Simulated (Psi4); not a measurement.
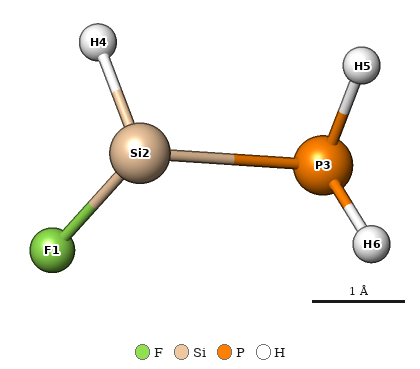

**Figure 1.** The structure (ball-and-stick view, seen on its broad side; atoms are numbered from 1 in the order of the input). Bond lengths as drawn: F–Si 1.69 Å, H–P 1.37 to 1.38 Å, H–Si 1.51 Å and P–Si 2.25 Å.

# Run report: SiPH3F (charge −1), polarizability calculation

System: SiPH3F, charge −1, SMILES F[SiH-]P.
Method: B97-D/aug-cc-pV(D+d)Z, RKS (Psi4 1.11).

The geometry comes from this level: GFN2-xTB.

## Log
```
=> Loading Basis Set <=

    Name: AUG-CC-PV(D+D)Z
    Role: ORBITAL
    Keyword: BASIS

   => B97-D: Empirical Dispersion <=

        s6 =       1.250000
    alpha6 =      20.000000
       sr6 =       1.100000

         ---------------------------------------------------------
                                   SCF
                              RKS Reference
                        1 Threads,   1525 MiB Core
         ---------------------------------------------------------

  ==> Geometry <==

    Molecular point group: c1
    Full point group: C1

    Geometry (in Angstrom), charge = -1, multiplicity = 1:

       Center              X                  Y                   Z               Mass
    ------------   -----------------  -----------------  -----------------  -----------------
         F           -0.005252126147     0.889518183040    -1.522706222156    18.998403162730
         SI          -0.005252126147     0.889518183040     0.169908777844    27.976926534650
         P           -0.005252126147    -1.307000449650     0.677041308299    30.973761998420
         H            1.494812913980     1.044545145032     0.259408373967     1.007825032230
         H            0.269363999573    -0.988430929522     1.986114337087     1.007825032230
         H           -1.357957133765    -1.348688838258     0.934538175266     1.007825032230

  Running in c1 symmetry.

  Rotational constants: A =      0.57928  B =      0.12299  C =      0.10659 [cm^-1]
  Rotational constants: A =  17366.26252  B =   3687.17188  C =   3195.37540 [MHz]
  Nuclear repulsion =  141.611037277251370

  Charge       = -1
  Multiplicity = 1
  Electrons    = 42
  Nalpha       = 21
  Nbeta        = 21

  ==> Algorithm <==

  SCF Algorithm Type is DF.
  DIIS enabled.
  MOM disabled.
  Fractional occupation disabled.
  Guess Type is SAD.
  Energy threshold   = 1.00e-06
  Density threshold  = 1.00e-06
  Integral threshold = 1.00e-12

  ==> Primary Basis <==

  Basis Set: AUG-CC-PV(D+D)Z
    Blend: AUG-CC-PV(D+D)Z
    Number of shells: 48
    Number of basis functions: 114
    Number of Cartesian functions: 122
    Spherical Harmonics?: true
    Max angular momentum: 2

  ==> DFT Potential <==

   => LibXC <=

    Version 7.1.2

   => Composite Functional: B97-D <=

    B97-D GGA Exchange-Correlation Functional

    Deriv               =              1
    GGA                 =           TRUE
    Meta                =          FALSE

    Exchange Hybrid     =          FALSE
    MP2 Hybrid          =          FALSE

   => Exchange-Correlation Functionals <=

    1.0000       Becke 97-D

   => LibXC Density Thresholds  <==

    XC_GGA_XC_B97_D:  1.00E-14

   => Molecular Quadrature <=

    Radial Scheme          =       TREUTLER
    Pruning Scheme         =           NONE
    Nuclear Scheme         =       TREUTLER

    Blocking Scheme        =         OCTREE
    BS radius alpha        =              1
    Pruning alpha          =              1
    Radial Points          =             75
    Spherical Points       =            302
    Total Points           =         132202
    Total Blocks           =           1052
    Max Points             =            256
    Max Functions          =            114
    Weights Tolerance      =       1.00E-15

   => Loading Basis Set <=

    Name: (AUG-CC-PV(D+D)Z AUX)
    Role: JKFIT
    Keyword: DF_BASIS_SCF

  ==> Integral Setup <==

  DFHelper Memory: AOs need 0.046 GiB; user supplied 0.733 GiB.
  SCF_SUBTYPE=INCORE selected. In-core MEM_DF algorithm will be used.
  Using in-core AOs.

  ==> MemDFJK: Density-Fitted J/K Matrices <==

    J tasked:                   Yes
    K tasked:                    No
    wK tasked:                   No
    Memory [MiB]:               750
    Algorithm:                 Core
    Schwarz Cutoff:           1E-12
    Mask sparsity (%):       0.5078
    Fitting Condition:        1E-10

   => Auxiliary Basis Set <=

  Basis Set: (AUG-CC-PV(D+D)Z AUX)
    Blend: AUG-CC-PVDZ-JKFIT
    Number of shells: 144
    Number of basis functions: 438
    Number of Cartesian functions: 506
    Spherical Harmonics?: true
    Max angular momentum: 3

  Cached 100.0% of DFT collocation blocks in 0.384 [GiB].

  Minimum eigenvalue in the overlap matrix is 2.9759403228E-04.
  Reciprocal condition number of the overlap matrix is 3.6856156650E-05.
    Using symmetric orthogonalization.

  ==> Pre-Iterations <==

  SCF Guess: Superposition of Atomic Densities via on-the-fly atomic UHF (no occupation information).

   -------------------------
    Irrep   Nso     Nmo
   -------------------------
     A        114     114
   -------------------------
    Total     114     114
   -------------------------

  ==> Iterations <==

                           Total Energy        Delta E     RMS |[F,P]|

   @DF-RKS iter SAD:  -732.04438134726399   -7.32044e+02   0.00000e+00
   @DF-RKS iter   1:  -732.26201072052993   -2.17629e-01   5.63232e-03 ADIIS/DIIS
   @DF-RKS iter   2:  -731.11672963783269    1.14528e+00   1.37165e-02 ADIIS/DIIS
   @DF-RKS iter   3:  -732.49014204493142   -1.37341e+00   1.96274e-03 ADIIS/DIIS
   @DF-RKS iter   4:  -732.51095506460501   -2.08130e-02   1.19921e-03 ADIIS/DIIS
   @DF-RKS iter   5:  -732.52187461803805   -1.09196e-02   2.63705e-04 ADIIS/DIIS
   @DF-RKS iter   6:  -732.52254709234967   -6.72474e-04   7.59980e-05 DIIS
   @DF-RKS iter   7:  -732.52257580558876   -2.87132e-05   2.47790e-05 DIIS
   @DF-RKS iter   8:  -732.52258249589124   -6.69030e-06   7.70545e-06 DIIS
   @DF-RKS iter   9:  -732.52258309247668   -5.96585e-07   2.26859e-06 DIIS
   @DF-RKS iter  10:  -732.52258314216238   -4.96857e-08   4.25383e-07 DIIS
  Energy and wave function converged.

  ==> Post-Iterations <==

   Electrons on quadrature grid:
      Ntotal   =   41.9999775011 ; deviation = -2.250e-05

    Orbital Energies [Eh]
    ---------------------

    Doubly Occupied:

       1A    -76.121795     2A    -65.234435     3A    -24.047969
       4A     -6.166301     5A     -4.906633     6A     -4.393053
       7A     -4.390605     8A     -4.387570     9A     -3.326433
      10A     -3.323797    11A     -3.320116    12A     -0.865212
      13A     -0.411261    14A     -0.266057    15A     -0.189895
      16A     -0.170703    17A     -0.164839    18A     -0.146906
      19A     -0.094110    20A     -0.061491    21A      0.028842

    Virtual:

      22A      0.104193    23A      0.115929    24A      0.126333
      25A      0.135336    26A      0.148458    27A      0.149619
      28A      0.156643    29A      0.166833    30A      0.177981
      31A      0.193850    32A      0.212159    33A      0.220528
      34A      0.222662    35A      0.237240    36A      0.260793
      37A      0.273135    38A      0.291646    39A      0.327326
      40A      0.334397    41A      0.345151    42A      0.358391
      43A      0.376511    44A      0.392039    45A      0.402193
      46A      0.418231    47A      0.421608    48A      0.440129
      49A      0.446963    50A      0.450253    51A      0.469141
      52A      0.499679    53A      0.503373    54A      0.532812
      55A      0.533509    56A      0.550429    57A      0.568009
      58A      0.590755    59A      0.621619    60A      0.634895
      61A      0.660955    62A      0.676310    63A      0.700209
      64A      0.711749    65A      0.736495    66A      0.767523
      67A      0.789233    68A      0.813144    69A      0.845117
      70A      0.852530    71A      0.885238    72A      0.914556
      73A      0.933414    74A      0.937415    75A      1.001099
      76A      1.022927    77A      1.092658    78A      1.145960
      79A      1.159243    80A      1.191452    81A      1.354845
      82A      1.383667    83A      1.462699    84A      1.474572
      85A      1.492421    86A      1.548834    87A      1.609388
      88A      1.666627    89A      1.712169    90A      1.797216
      91A      1.855102    92A      1.859844    93A      1.882426
      94A      1.897551    95A      2.025395    96A      2.138044
      97A      2.206094    98A      2.214573    99A      2.672021
     100A      3.148454   101A      3.165722   102A      3.179563
     103A      3.236448   104A      3.257723   105A      4.050923
     106A      4.060659   107A      4.062790   108A      4.132864
     109A      4.148987   110A      4.545121   111A      4.557901
     112A      4.649687   113A      4.666068   114A      4.806757

    Final Occupation by Irrep:
              A
    DOCC [    21 ]
    NA   [    21 ]
    NB   [    21 ]

  @DF-RKS Final Energy:  -732.52258314216238

   => Energetics <=

    Nuclear Repulsion Energy =            141.6110372772513699
    One-Electron Energy =               -1305.4590112836731350
    Two-Electron Energy =                 487.2671500755453735
    DFT Exchange-Correlation Energy =     -55.9376019287025272
    Empirical Dispersion Energy =          -0.0041572825835292
    VV10 Nonlocal Energy =                  0.0000000000000000
    Total Energy =                       -732.5225831421623752

Computation Completed

Properties will be evaluated at   0.000000,   0.000000,   0.000000 [a0]

Properties computed using the B97-D density matrix

 Multipole Moments:

 ------------------------------------------------------------------------------------
     Multipole            Electronic (a.u.)      Nuclear  (a.u.)        Total (a.u.)
 ------------------------------------------------------------------------------------

 L = 1.  Multiply by 2.5417464519 to convert [e a0] to [Debye]
 Dipole X            :         -0.3778610            0.3904911            0.0126301
 Dipole Y            :          0.1515850           -0.8289532           -0.6773683
 Dipole Z            :         -3.8708680            3.7984391           -0.0724290
 Magnitude           :                                                    0.6813466

 ------------------------------------------------------------------------------------

         ---------------------------------------------------------
                       CPSCF Linear Response Solver
         ---------------------------------------------------------

   ==> Requested Responses <==

    Dipole polarizabilities

   ==> Coupled-Perturbed RKS Solver <==

    Maxiter             =         100
    Convergence         =   1.000E-06
    Number of equations =           3
   -----------------------------------------------------
     Iter   Residual RMS      Max RMS  Remain  Time [s]
   -----------------------------------------------------
    Guess      3.292e+00    3.311e+00       3         1
        1      1.227e+00    1.442e+00       3         2
        2      5.011e-01    6.120e-01       3         3
        3      1.810e-01    2.171e-01       3         3
        4      5.358e-02    6.952e-02       3         4
        5      1.293e-02    1.474e-02       3         5
        6      4.138e-03    5.593e-03       3         6
        7      1.131e-03    1.552e-03       3         7
        8      2.730e-04    3.332e-04       3         8
        9      7.046e-05    7.528e-05       3         9
       10      2.089e-05    2.349e-05       3        10
       11      5.287e-06    6.267e-06       3        11
       12      8.036e-07    9.800e-07       0        12
   -----------------------------------------------------

    Solver has converged.

   ==> Response Properties <==

    => Dipole polarizabilities <=

              X          Y          Z
    ----- ---------- ---------- ----------
      X     96.03242  -14.88621    0.10478
      Y    -14.88621  170.39034   -9.38264
      Z      0.10478   -9.38264   82.76631

	total time  =         17 seconds =       0.28 minutes
```

## Standard output
```
E = -732.522583142
B97-D DISPERSION CORRECTION ENERGY                 -0.0041572826
CURRENT ENERGY                                   -732.5225831422
CURRENT REFERENCE ENERGY                         -732.5225831422
DD SOLVATION ENERGY                                 0.0000000000
DFT FUNCTIONAL TOTAL ENERGY                      -732.5184258596
DFT TOTAL ENERGY                                 -732.5225831422
DFT VV10 ENERGY                                     0.0000000000
DFT XC ENERGY                                     -55.9376019287
DIPOLE POLARIZABILITY XX                           96.0324200835
DIPOLE POLARIZABILITY XY                          -14.8862146195
DIPOLE POLARIZABILITY XZ                            0.1047814459
DIPOLE POLARIZABILITY YX                          -14.8862138453
DIPOLE POLARIZABILITY YY                          170.3903411316
DIPOLE POLARIZABILITY YZ                           -9.3826428658
DIPOLE POLARIZABILITY ZX                            0.1047797179
DIPOLE POLARIZABILITY ZY                           -9.3826350841
DIPOLE POLARIZABILITY ZZ                           82.7663069107
DISPERSION CORRECTION ENERGY                       -0.0041572826
GRID ELECTRONS ALPHA                               20.9999887506
GRID ELECTRONS BETA                                20.9999887506
GRID ELECTRONS TOTAL                               41.9999775011
NUCLEAR REPULSION ENERGY                          141.6110372773
ONE-ELECTRON ENERGY                             -1305.4590112837
PCM POLARIZATION ENERGY                             0.0000000000
PE ENERGY                                           0.0000000000
SCF ITERATION ENERGY                             -732.5225831422
SCF ITERATIONS                                     10.0000000000
SCF TOTAL ENERGY                                 -732.5225831422
TWO-ELECTRON ENERGY                               487.2671500755
XC GRID RADIAL POINTS                              75.0000000000
XC GRID SPHERICAL POINTS                          302.0000000000
XC GRID TOTAL POINTS                           132202.0000000000
```

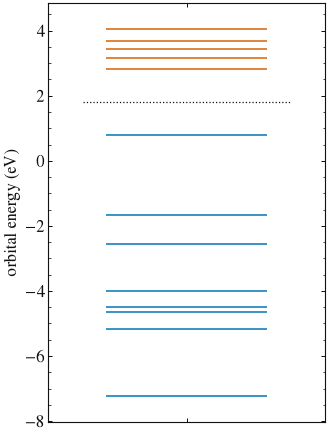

**Figure 2.** Orbital energies near the frontier; the dotted line parts filled from empty levels, and levels within 0.02 eV of each other stand side by side. Highest filled 0.78 eV, lowest empty 2.84 eV, 2.06 eV apart.

This output came from the following input.

## Input file (job.py)
```python
import psi4

psi4.set_memory(1600000000)
psi4.set_num_threads(1)
psi4.core.set_output_file('run.log', False)

m = psi4.geometry("""
-1 1
F
Si 1 1.692615
P 2 2.254302 1 103.00065
H 2 1.510708 1 93.39639 3 95.90039
H 3 1.374981 2 89.33693 4 73.82574
H 3 1.377626 5 91.44216 2 -94.08693
""")

psi4.set_options({
    'basis': 'aug-cc-pV(D+d)Z',
    'scf_type': 'df',
})

e, wfn = psi4.properties("b97-d", properties=['dipole_polarizabilities'], return_wfn=True)
print('E =', round(e, 9))
for k, v in sorted(psi4.core.scalar_variables().items()):
    print(f'{k:45s} {v:18.10f}')
```

Command:
```bash
python job.py
```

## Summary

| quantity | value |
| --- | --- |
| outcome | converged |
| total energy | −732.522583 hartree |
| dispersion energy | −0.004157 hartree |
| basis functions | 114 |
| HOMO | 0.78 eV |
| LUMO | 2.84 eV |
| hardware | 1 thread of Intel Xeon (Granite Rapids), 16 GiB of memory available, shared host |
| wall time | 17 s |
| peak memory | 0.67 GiB |

Also noted for this run: unbound anion.
